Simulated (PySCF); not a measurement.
**HgH: changing the method**

Aim: see what other levels and later steps give for HgH.

Computed with PySCF 2.14.0. Level: method and basis as typed in the scripts.

3 further runs of the same task are left out: 1 for a known fault of the program, 2 that didn't finish.

## 1. Starting geometry

HgH: 2 atoms, charge 0, spin multiplicity 2.

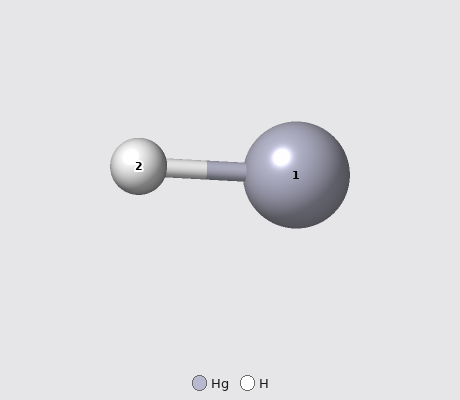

Start geometry, drawn with mercury light grey, hydrogen white; atoms are numbered from 1 in the order of the file.

## 2. The run that the others are compared with

Input file input.py:

```python
from pyscf import gto, scf, mp

mol = gto.M(
    atom='Hg 0 0 0; H 0 0 1.695',
    basis='jorge-dzp-dkh',
    charge=0,
    spin=1,
    verbose=4,
)
mf = scf.UHF(mol)
mf = mf.sfx2c1e()
mf.kernel()
mp.MP2(mf, frozen=23).kernel()
mf.dip_moment()
print('orbital energies (hartree):', [e[max(0, n-3):n+3].round(4) for e, n in zip(mf.mo_energy, mol.nelec)])
```

Started as:

```bash
$ OMP_NUM_THREADS=1 python input.py
```

The log of the run:

```text
PySCF version 2.14.0

[INPUT] verbose = 4
[INPUT] num. atoms = 2
[INPUT] num. electrons = 81
[INPUT] charge = 0
[INPUT] spin (= nelec alpha-beta = 2S) = 1
[INPUT] symmetry False subgroup None
[INPUT] Mole.unit = angstrom
[INPUT] Symbol           X                Y                Z      unit          X                Y                Z       unit  Magmom
[INPUT]  1 Hg     0.000000000000   0.000000000000   0.000000000000 AA    0.000000000000   0.000000000000   0.000000000000 Bohr   0.0
[INPUT]  2 H      0.000000000000   0.000000000000   1.695000000000 AA    0.000000000000   0.000000000000   3.203085781138 Bohr   0.0

nuclear repulsion = 24.975915559646
number of shells = 23
number of NR pGTOs = 152
number of NR cGTOs = 65
basis = jorge-dzp-dkh
ecp = {}

******** <class 'pyscf.x2c.sfx2c1e.sfX2C1eUHF'> ********
method = sfX2C1eUHF
initial guess = minao
damping factor = 0
level_shift factor = 0
DIIS = <class 'pyscf.scf.diis.CDIIS'>
diis_start_cycle = 1
diis_space = 8
diis_damp = 0
SCF conv_tol = 1e-09
SCF conv_tol_grad = None
SCF max_cycles = 50
direct_scf = True
direct_scf_tol = 1e-13
number electrons alpha = 41  beta = 40

******** <class 'pyscf.x2c.sfx2c1e.SpinFreeX2CHelper'> ********
approx = 1e
xuncontract = 1
Set gradient conv threshold to 3.16228e-05
init E= -19583.2911653288
[... the frontier-level lines of each cycle are left out ...]

cycle= 1 E= -19592.6989535397  delta_E= -9.41  |g|= 0.381  |ddm|=  1.2
cycle= 2 E= -19592.7145981403  delta_E= -0.0156  |g|= 0.149  |ddm|= 0.343
cycle= 3 E= -19592.7189998477  delta_E= -0.0044  |g|= 0.0232  |ddm|= 0.14
cycle= 4 E= -19592.719285538  delta_E= -0.000286  |g|= 0.00622  |ddm|= 0.0351
cycle= 5 E= -19592.7193557178  delta_E= -7.02e-05  |g|= 0.00232  |ddm|= 0.029
cycle= 6 E= -19592.7193638618  delta_E= -8.14e-06  |g|= 0.00122  |ddm|= 0.00681
cycle= 7 E= -19592.7193706146  delta_E= -6.75e-06  |g|= 0.000472  |ddm|= 0.0109
cycle= 8 E= -19592.7193715619  delta_E= -9.47e-07  |g|= 0.000128  |ddm|= 0.00477
cycle= 9 E= -19592.7193716  delta_E= -3.81e-08  |g|= 3.38e-05  |ddm|= 0.000918
cycle= 10 E= -19592.7193716027  delta_E= -2.67e-09  |g|= 8.71e-06  |ddm|= 0.000195
cycle= 11 E= -19592.7193716028  delta_E= -1.75e-10  |g|= 1.75e-06  |ddm|= 5.37e-05
Extra cycle  E= -19592.7193716029  delta_E= -1.09e-11  |g|= 8.81e-07  |ddm|= 1.21e-05
converged SCF energy = -19592.7193716029  <S^2> = 0.76515118  2S+1 = 2.0150942

******** <class 'pyscf.mp.ump2.UMP2'> ********
nocc = (np.int64(18), np.int64(17)), nmo = (42, 42)
frozen orbitals 23
E(UMP2) = -19593.1553411177  E_corr = -0.435969514806846
E(SCS-UMP2) = -19593.1063987603  E_corr = -0.38702715747188
E_corr(same-spin) = -0.157080300341925
E_corr(oppo-spin) = -0.278889214464921
Dipole moment(X, Y, Z, Debye):  0.00000, -0.00000, -1.17959
orbital energies (hartree): [array([-0.5824, -0.4626, -0.2667,  0.0418,  0.0418,  0.1108]), array([-0.5806, -0.5806, -0.3925,  0.0194,  0.0502,  0.0502])]
```

Wall time 1.9 s (1 thread of Arm Neoverse V2, shared host); peak memory 0.15 GiB.

In short: E(SCF) = -19592.719372 Eh, 11 cycles, E(MP2) − E(SCF) = -0.43597 Eh, ⟨S²⟩ = 0.765, μ = 1.18 D (of the SCF density).

The bond length is a typed value, not an optimised one.

## 3. Frozen orbitals none

Variant 1 changes frozen orbitals: 23 → none.

Edit input.py of step 2 so:

```diff
@@ -12,3 +12,3 @@
 mf.kernel()
-mp.MP2(mf, frozen=23).kernel()
+mp.MP2(mf).kernel()
 mf.dip_moment()
```

Started as:

```bash
$ OMP_NUM_THREADS=1 python input.py
```

The log of the run:

```text
[... 40 set-up lines left out, the same as in an earlier log ...]
init E= -19583.2911653288
[... the frontier-level lines of each cycle are left out ...]

cycle= 1 E= -19592.6989535397  delta_E= -9.41  |g|= 0.381  |ddm|=  1.2
cycle= 2 E= -19592.7145981403  delta_E= -0.0156  |g|= 0.149  |ddm|= 0.343
cycle= 3 E= -19592.7189998477  delta_E= -0.0044  |g|= 0.0232  |ddm|= 0.14
cycle= 4 E= -19592.719285538  delta_E= -0.000286  |g|= 0.00622  |ddm|= 0.0351
cycle= 5 E= -19592.7193557178  delta_E= -7.02e-05  |g|= 0.00232  |ddm|= 0.029
cycle= 6 E= -19592.7193638618  delta_E= -8.14e-06  |g|= 0.00122  |ddm|= 0.00681
cycle= 7 E= -19592.7193706146  delta_E= -6.75e-06  |g|= 0.000472  |ddm|= 0.0109
cycle= 8 E= -19592.7193715619  delta_E= -9.47e-07  |g|= 0.000128  |ddm|= 0.00477
cycle= 9 E= -19592.7193716  delta_E= -3.81e-08  |g|= 3.38e-05  |ddm|= 0.000918
cycle= 10 E= -19592.7193716027  delta_E= -2.67e-09  |g|= 8.71e-06  |ddm|= 0.000195
cycle= 11 E= -19592.7193716028  delta_E= -1.75e-10  |g|= 1.75e-06  |ddm|= 5.37e-05
Extra cycle  E= -19592.7193716029  delta_E= -1.09e-11  |g|= 8.81e-07  |ddm|= 1.21e-05
converged SCF energy = -19592.7193716029  <S^2> = 0.76515118  2S+1 = 2.0150942

******** <class 'pyscf.mp.ump2.UMP2'> ********
nocc = (np.int64(41), np.int64(40)), nmo = (65, 65)
E(UMP2) = -19593.2054916021  E_corr = -0.486119999214997
E(SCS-UMP2) = -19593.1603487105  E_corr = -0.44097710761732
E_corr(same-spin) = -0.164269490123857
E_corr(oppo-spin) = -0.32185050909114
Dipole moment(X, Y, Z, Debye):  0.00000, -0.00000, -1.17959
orbital energies (hartree): [array([-0.5824, -0.4626, -0.2667,  0.0418,  0.0418,  0.1108]), array([-0.5806, -0.5806, -0.3925,  0.0194,  0.0502,  0.0502])]
```

Run time: 2.1 s. Hardware: 1 thread of Arm Neoverse V2, shared host; peak memory 0.18 GiB.

This run: E(SCF) = -19592.719372 Eh (no change), 11 cycles, E(MP2) − E(SCF) = -0.48612 Eh, ⟨S²⟩ = 0.765, μ = 1.18 D (of the SCF density).

## 4. Population analysis

Variant 2 changes step after the SCF: mp2 → analyze.

Input file input.py:

```python
from pyscf import gto, scf

mol = gto.M(
    atom='Hg 0 0 0; H 0 0 1.695',
    basis='jorge-dzp-dkh',
    charge=0,
    spin=1,
    verbose=4,
)
mf = scf.UHF(mol)
mf = mf.sfx2c1e()
mf.kernel()
mf.analyze()
print('orbital energies (hartree):', [e[max(0, n-3):n+3].round(4) for e, n in zip(mf.mo_energy, mol.nelec)])
```

Started as:

```bash
$ OMP_NUM_THREADS=1 python input.py
```

The log of the run:

```text
[... 40 set-up lines left out, the same as in an earlier log ...]
init E= -19583.2911653288
[... the frontier-level lines of each cycle are left out ...]

cycle= 1 E= -19592.6989535397  delta_E= -9.41  |g|= 0.381  |ddm|=  1.2
cycle= 2 E= -19592.7145981403  delta_E= -0.0156  |g|= 0.149  |ddm|= 0.343
cycle= 3 E= -19592.7189998477  delta_E= -0.0044  |g|= 0.0232  |ddm|= 0.14
cycle= 4 E= -19592.719285538  delta_E= -0.000286  |g|= 0.00622  |ddm|= 0.0351
cycle= 5 E= -19592.7193557178  delta_E= -7.02e-05  |g|= 0.00232  |ddm|= 0.029
cycle= 6 E= -19592.7193638618  delta_E= -8.14e-06  |g|= 0.00122  |ddm|= 0.00681
cycle= 7 E= -19592.7193706146  delta_E= -6.75e-06  |g|= 0.000472  |ddm|= 0.0109
cycle= 8 E= -19592.7193715619  delta_E= -9.47e-07  |g|= 0.000128  |ddm|= 0.00477
cycle= 9 E= -19592.7193716  delta_E= -3.81e-08  |g|= 3.38e-05  |ddm|= 0.000918
cycle= 10 E= -19592.7193716027  delta_E= -2.67e-09  |g|= 8.71e-06  |ddm|= 0.000195
cycle= 11 E= -19592.7193716028  delta_E= -1.75e-10  |g|= 1.75e-06  |ddm|= 5.37e-05
Extra cycle  E= -19592.7193716029  delta_E= -1.09e-11  |g|= 8.81e-07  |ddm|= 1.21e-05
converged SCF energy = -19592.7193716029  <S^2> = 0.76515118  2S+1 = 2.0150942
**** SCF Summaries ****
Total Energy =                      -19592.719371602859610
Nuclear Repulsion Energy =              24.975915559646019
One-electron Energy =               -26818.748782653281523
Two-electron Energy =                 7201.053495490774367
Two-electron Coulomb Energy =         7570.400208200620000
DFT Exchange-Correlation Energy =     -369.346712709845633
**** MO energy ****
                             alpha | beta                alpha | beta
MO #1   energy= -3076.86179886363  | -3076.86142287031  occ= 1 | 1
MO #2   energy= -552.241163333939  | -552.240708248732  occ= 1 | 1
MO #3   energy= -479.859554324075  | -479.859286445999  occ= 1 | 1
MO #4   energy= -479.859448602861  | -479.859286445996  occ= 1 | 1
MO #5   energy= -479.85944860286   | -479.858805287445  occ= 1 | 1
MO #6   energy= -134.541646354327  | -134.541089751927  occ= 1 | 1
MO #7   energy= -111.609652244241  | -111.609286225467  occ= 1 | 1
MO #8   energy= -111.609024905681  | -111.608658361778  occ= 1 | 1
MO #9   energy= -111.609024905667  | -111.608658361763  occ= 1 | 1
MO #10  energy= -89.3682415220598  | -89.3678915854686  occ= 1 | 1
MO #11  energy= -89.3682415220491  | -89.36789158546    occ= 1 | 1
MO #12  energy= -89.3676133490416  | -89.3675315666166  occ= 1 | 1
MO #13  energy= -89.3676133490331  | -89.3675315666102  occ= 1 | 1
MO #14  energy= -89.3674861188913  | -89.3666009502606  occ= 1 | 1
MO #15  energy= -31.196188041295   | -31.194726931501   occ= 1 | 1
MO #16  energy= -23.1985993185071  | -23.1971778254583  occ= 1 | 1
MO #17  energy= -23.1977289413113  | -23.1967143318056  occ= 1 | 1
MO #18  energy= -23.1977289413075  | -23.1967143318024  occ= 1 | 1
MO #19  energy= -14.1388619458867  | -14.1374911942162  occ= 1 | 1
MO #20  energy= -14.1382738397955  | -14.1374911942113  occ= 1 | 1
MO #21  energy= -14.1382738397891  | -14.1374815786785  occ= 1 | 1
MO #22  energy= -14.1378135165226  | -14.1374815786743  occ= 1 | 1
MO #23  energy= -14.1378135165159  | -14.1360673378281  occ= 1 | 1
MO #24  energy= -5.27917494829974  | -5.27241403925332  occ= 1 | 1
MO #25  energy= -4.85650130115995  | -4.85543130011858  occ= 1 | 1
MO #26  energy= -4.85622403460111  | -4.85543130009733  occ= 1 | 1
MO #27  energy= -4.85622403458599  | -4.85530627732344  occ= 1 | 1
MO #28  energy= -4.85616827593193  | -4.85530627730882  occ= 1 | 1
MO #29  energy= -4.85616827591982  | -4.85522763870598  occ= 1 | 1
MO #30  energy= -4.85563351108707  | -4.85522763869129  occ= 1 | 1
MO #31  energy= -4.85563351107286  | -4.8552016606222   occ= 1 | 1
MO #32  energy= -3.06731438195299  | -3.05298437305879  occ= 1 | 1
MO #33  energy= -3.05664781941148  | -3.05298437305001  occ= 1 | 1
MO #34  energy= -3.05664781940023  | -3.05221443440012  occ= 1 | 1
MO #35  energy= -0.656012566320969 | -0.594391821759843 occ= 1 | 1
MO #36  energy= -0.58972785857646  | -0.583467922415063 occ= 1 | 1
MO #37  energy= -0.589727858574122 | -0.583467922409413 occ= 1 | 1
MO #38  energy= -0.582351799545138 | -0.580598979678709 occ= 1 | 1
MO #39  energy= -0.582351799517603 | -0.58059897965099  occ= 1 | 1
MO #40  energy= -0.462586972279612 | -0.392478541879138 occ= 1 | 1
MO #41  energy= -0.266742718673333 | 0.0194309479163257 occ= 1 | 0
MO #42  energy= 0.0417856253136871 | 0.050163541687073  occ= 0 | 0
MO #43  energy= 0.0417856253455453 | 0.0501635417200354 occ= 0 | 0
MO #44  energy= 0.110794670926953  | 0.134962395182247  occ= 0 | 0
MO #45  energy= 0.136047815129275  | 0.176949768612599  occ= 0 | 0
MO #46  energy= 0.697857001434762  | 0.778950676968017  occ= 0 | 0
MO #47  energy= 1.31604774176649   | 1.37990364900951   occ= 0 | 0
MO #48  energy= 1.47816228042849   | 1.51093278289537   occ= 0 | 0
MO #49  energy= 1.47816228043681   | 1.51093278290301   occ= 0 | 0
MO #50  energy= 1.63680797447535   | 1.65560619863282   occ= 0 | 0
MO #51  energy= 1.63680797448368   | 1.6556061986476    occ= 0 | 0
MO #52  energy= 1.87520276009364   | 1.87966383852478   occ= 0 | 0
MO #53  energy= 1.87520276010622   | 1.87966383853791   occ= 0 | 0
MO #54  energy= 1.88415516883813   | 1.91110010061705   occ= 0 | 0
MO #55  energy= 1.9489076550471    | 1.96895954764449   occ= 0 | 0
MO #56  energy= 1.94890765505558   | 1.9689595476534    occ= 0 | 0
MO #57  energy= 1.99218513970175   | 2.00936541770773   occ= 0 | 0
MO #58  energy= 2.052916415704     | 2.05544632514125   occ= 0 | 0
MO #59  energy= 2.05291641571144   | 2.05544632515835   occ= 0 | 0
MO #60  energy= 2.05751518480972   | 2.05796871890886   occ= 0 | 0
MO #61  energy= 2.05751518481588   | 2.05796871891543   occ= 0 | 0
MO #62  energy= 2.18603448914071   | 2.20636967297831   occ= 0 | 0
MO #63  energy= 2.18603448916407   | 2.20636967299942   occ= 0 | 0
MO #64  energy= 2.85304526899484   | 2.88488641219921   occ= 0 | 0
MO #65  energy= 3648.00263435615   | 3648.00322902399   occ= 0 | 0

To work with the spin densities directly, `use mulliken_meta_spin()` only printing them here.

 ** Mulliken spin pop alpha/beta on meta-lowdin orthogonal AOs **
 ** Mulliken Spin Density (per AO)  **
spin_pop of  0 Hg 1s        0.00000
spin_pop of  0 Hg 2s        0.00000
spin_pop of  0 Hg 3s        0.00000
spin_pop of  0 Hg 4s        0.00000
spin_pop of  0 Hg 5s        0.00000
spin_pop of  0 Hg 6s        0.23779
spin_pop of  0 Hg 7s        0.00051
spin_pop of  0 Hg 8s        0.00031
spin_pop of  0 Hg 2px       0.00000
spin_pop of  0 Hg 2py       0.00000
spin_pop of  0 Hg 2pz       0.00000
spin_pop of  0 Hg 3px      -0.00000
spin_pop of  0 Hg 3py      -0.00000
spin_pop of  0 Hg 3pz       0.00000
spin_pop of  0 Hg 4px      -0.00000
spin_pop of  0 Hg 4py      -0.00000
spin_pop of  0 Hg 4pz      -0.00000
spin_pop of  0 Hg 5px       0.00001
spin_pop of  0 Hg 5py       0.00001
spin_pop of  0 Hg 5pz       0.00003
spin_pop of  0 Hg 6px      -0.00002
spin_pop of  0 Hg 6py      -0.00002
spin_pop of  0 Hg 6pz       0.05676
spin_pop of  0 Hg 7px      -0.00001
spin_pop of  0 Hg 7py      -0.00001
spin_pop of  0 Hg 7pz       0.00373
spin_pop of  0 Hg 3dxy      0.00000
spin_pop of  0 Hg 3dyz     -0.00000
spin_pop of  0 Hg 3dz^2     0.00000
spin_pop of  0 Hg 3dxz     -0.00000
spin_pop of  0 Hg 3dx2-y2    0.00000
spin_pop of  0 Hg 4dxy     -0.00000
spin_pop of  0 Hg 4dyz     -0.00000
spin_pop of  0 Hg 4dz^2     0.00000
spin_pop of  0 Hg 4dxz     -0.00000
spin_pop of  0 Hg 4dx2-y2   -0.00000
spin_pop of  0 Hg 5dxy     -0.00001
spin_pop of  0 Hg 5dyz     -0.00009
spin_pop of  0 Hg 5dz^2     0.06256
spin_pop of  0 Hg 5dxz     -0.00009
spin_pop of  0 Hg 5dx2-y2   -0.00001
spin_pop of  0 Hg 6dxy      0.00001
spin_pop of  0 Hg 6dyz      0.00010
spin_pop of  0 Hg 6dz^2     0.00138
spin_pop of  0 Hg 6dxz      0.00010
spin_pop of  0 Hg 6dx2-y2    0.00001
spin_pop of  0 Hg 4f-3      0.00000
spin_pop of  0 Hg 4f-2      0.00000
spin_pop of  0 Hg 4f-1      0.00001
spin_pop of  0 Hg 4f+0      0.00001
spin_pop of  0 Hg 4f+1      0.00001
spin_pop of  0 Hg 4f+2      0.00000
spin_pop of  0 Hg 4f+3      0.00000
spin_pop of  0 Hg 5f-3     -0.00000
spin_pop of  0 Hg 5f-2      0.00000
spin_pop of  0 Hg 5f-1     -0.00001
spin_pop of  0 Hg 5f+0     -0.00012
spin_pop of  0 Hg 5f+1     -0.00001
spin_pop of  0 Hg 5f+2      0.00000
spin_pop of  0 Hg 5f+3     -0.00000
spin_pop of  1 H 1s        0.59025
spin_pop of  1 H 2s        0.04782
spin_pop of  1 H 2px       0.00001
spin_pop of  1 H 2py       0.00001
spin_pop of  1 H 2pz      -0.00103
 ** Mulliken Spin Density (per atom)  **
spin density of  0 Hg =      0.36295
spin density of  1 H =      0.63705
 ** Mulliken pop alpha/beta on meta-lowdin orthogonal AOs **
 ** Mulliken pop       alpha | beta **
pop of  0 Hg 1s        1.00000 | 1.00000
pop of  0 Hg 2s        0.99988 | 0.99988
pop of  0 Hg 3s        0.99994 | 0.99994
pop of  0 Hg 4s        0.99998 | 0.99998
pop of  0 Hg 5s        0.99998 | 0.99998
pop of  0 Hg 6s        0.95298 | 0.71520
pop of  0 Hg 7s        0.00257 | 0.00206
pop of  0 Hg 8s        0.00227 | 0.00195
pop of  0 Hg 2px       1.00000 | 1.00000
pop of  0 Hg 2py       1.00000 | 1.00000
pop of  0 Hg 2pz       1.00000 | 1.00000
pop of  0 Hg 3px       1.00000 | 1.00000
pop of  0 Hg 3py       1.00000 | 1.00000
pop of  0 Hg 3pz       0.99999 | 0.99999
pop of  0 Hg 4px       0.99995 | 0.99995
pop of  0 Hg 4py       0.99995 | 0.99995
pop of  0 Hg 4pz       0.99993 | 0.99993
pop of  0 Hg 5px       0.99987 | 0.99986
pop of  0 Hg 5py       0.99987 | 0.99986
pop of  0 Hg 5pz       0.99986 | 0.99983
pop of  0 Hg 6px       0.00007 | 0.00009
pop of  0 Hg 6py       0.00007 | 0.00009
pop of  0 Hg 6pz       0.06073 | 0.00397
pop of  0 Hg 7px       0.00013 | 0.00014
pop of  0 Hg 7py       0.00013 | 0.00014
pop of  0 Hg 7pz       0.00474 | 0.00101
pop of  0 Hg 3dxy      1.00000 | 1.00000
pop of  0 Hg 3dyz      1.00000 | 1.00000
pop of  0 Hg 3dz^2     1.00000 | 1.00000
pop of  0 Hg 3dxz      1.00000 | 1.00000
pop of  0 Hg 3dx2-y2    1.00000 | 1.00000
pop of  0 Hg 4dxy      0.99989 | 0.99989
pop of  0 Hg 4dyz      0.99988 | 0.99988
pop of  0 Hg 4dz^2     0.99985 | 0.99985
pop of  0 Hg 4dxz      0.99988 | 0.99988
pop of  0 Hg 4dx2-y2    0.99989 | 0.99989
pop of  0 Hg 5dxy      0.99975 | 0.99976
pop of  0 Hg 5dyz      0.99941 | 0.99950
pop of  0 Hg 5dz^2     0.98556 | 0.92300
pop of  0 Hg 5dxz      0.99941 | 0.99950
pop of  0 Hg 5dx2-y2    0.99975 | 0.99976
pop of  0 Hg 6dxy      0.00036 | 0.00035
pop of  0 Hg 6dyz      0.00045 | 0.00035
pop of  0 Hg 6dz^2     0.00177 | 0.00040
pop of  0 Hg 6dxz      0.00045 | 0.00035
pop of  0 Hg 6dx2-y2    0.00036 | 0.00035
pop of  0 Hg 4f-3      0.99983 | 0.99983
pop of  0 Hg 4f-2      0.99984 | 0.99984
pop of  0 Hg 4f-1      0.99984 | 0.99983
pop of  0 Hg 4f+0      0.99983 | 0.99982
pop of  0 Hg 4f+1      0.99984 | 0.99983
pop of  0 Hg 4f+2      0.99984 | 0.99984
pop of  0 Hg 4f+3      0.99983 | 0.99983
pop of  0 Hg 5f-3      0.00017 | 0.00017
pop of  0 Hg 5f-2      0.00017 | 0.00016
pop of  0 Hg 5f-1      0.00016 | 0.00017
pop of  0 Hg 5f+0      0.00024 | 0.00036
pop of  0 Hg 5f+1      0.00016 | 0.00017
pop of  0 Hg 5f+2      0.00017 | 0.00016
pop of  0 Hg 5f+3      0.00017 | 0.00017
pop of  1 H 1s        0.94036 | 0.35011
pop of  1 H 2s        0.04858 | 0.00076
pop of  1 H 2px       0.00024 | 0.00023
pop of  1 H 2py       0.00024 | 0.00023
pop of  1 H 2pz       0.00093 | 0.00197
In total            41.00000 | 40.00000
 ** Mulliken atomic charges   ( Nelec_alpha | Nelec_beta ) **
charge of  0Hg =      0.34365  (    40.00965     39.64670 )
charge of  1H =     -0.34365  (     0.99035      0.35330 )
Dipole moment(X, Y, Z, Debye):  0.00000, -0.00000, -1.17959
orbital energies (hartree): [array([-0.5824, -0.4626, -0.2667,  0.0418,  0.0418,  0.1108]), array([-0.5806, -0.5806, -0.3925,  0.0194,  0.0502,  0.0502])]
```

Wall time 1.8 s (1 thread of Arm Neoverse V2, shared host).

This run: E(SCF) = -19592.719372 Eh (no change), 11 cycles, ⟨S²⟩ = 0.765, μ = 1.18 D.

## 5. RHF

Variant 3 changes SCF type: UHF → RHF.

Input file input.py:

```python
from pyscf import gto, scf, mp

mol = gto.M(
    atom='Hg 0 0 0; H 0 0 1.695',
    basis='jorge-dzp-dkh',
    charge=0,
    spin=1,
    verbose=4,
)
mf = scf.RHF(mol)
mf = mf.sfx2c1e()
mf.kernel()
mp.MP2(mf, frozen=23).kernel()
mf.dip_moment()
print('orbital energies (hartree):', mf.mo_energy[..., max(0, mol.nelec[1]-3):mol.nelec[0]+3].round(4))
```

Started as:

```bash
$ OMP_NUM_THREADS=1 python input.py
```

The log of the run (excerpt; [...] marks lines left out):

```text
[lines on the frontier levels of each cycle are left out]
[... 20 set-up lines left out, the same as in an earlier log ...]
******** <class 'pyscf.x2c.sfx2c1e.sfX2C1eROHF'> ********
method = sfX2C1eROHF
[... 12 set-up lines left out, the same as in an earlier log ...]
num. doubly occ = 40  num. singly occ = 1
[... 5 set-up lines left out, the same as in an earlier log ...]
init E= -19583.2911653288
cycle= 1 E= -19592.6989535397  delta_E= -9.41  |g|= 0.531  |ddm|=  1.2
cycle= 2 E= -19592.7108543395  delta_E= -0.0119  |g|= 0.211  |ddm|= 0.319
cycle= 3 E= -19592.715057448  delta_E= -0.0042  |g|= 0.0282  |ddm|= 0.145
cycle= 4 E= -19592.7151691892  delta_E= -0.000112  |g|= 0.00409  |ddm|= 0.0203
cycle= 5 E= -19592.7151771569  delta_E= -7.97e-06  |g|= 0.00165  |ddm|= 0.00665
cycle= 6 E= -19592.7151812664  delta_E= -4.11e-06  |g|= 0.000665  |ddm|= 0.00643
cycle= 7 E= -19592.7151821252  delta_E= -8.59e-07  |g|= 0.000269  |ddm|= 0.00311
cycle= 8 E= -19592.7151824414  delta_E= -3.16e-07  |g|= 8.09e-05  |ddm|= 0.00296
cycle= 9 E= -19592.7151824537  delta_E= -1.23e-08  |g|= 8.4e-06  |ddm|= 0.000718
cycle= 10 E= -19592.7151824538  delta_E= -8e-11  |g|= 1.62e-06  |ddm|= 3.82e-05
Extra cycle  E= -19592.7151824538  delta_E= -1.46e-11  |g|= 6.94e-07  |ddm|= 5.72e-06
converged SCF energy = -19592.7151824538

WARN: RMP2 method does not support ROHF method. ROHF object is converted to UHF object and UMP2 method is called.

******** <class 'pyscf.mp.ump2.UMP2'> ********
nocc = (np.int64(18), np.int64(17)), nmo = (42, 42)
frozen orbitals 23
E(UMP2) = -19593.153896573  E_corr = -0.438714119256187
E(SCS-UMP2) = -19593.1052828342  E_corr = -0.390100380457342
E_corr(same-spin) = -0.15733449536548
E_corr(oppo-spin) = -0.281379623890707
Dipole moment(X, Y, Z, Debye):  0.00000, -0.00000, -1.36557
orbital energies (hartree): [-0.5834 -0.5834 -0.4247 -0.1134  0.0457  0.0457  0.1237]
```

It took 1.9 s on 1 thread of Arm Neoverse V2, shared host.

Outcome: E(SCF) = -19592.715182 Eh (+0.1140 eV from the base), 10 cycles, E(MP2) − E(SCF) = -0.43871 Eh, μ = 1.37 D (of the SCF density).

On these ROHF orbitals the MP2 class gives a UMP2 expression without the singles term, not ROMP2.

[end of part 1 of 2]
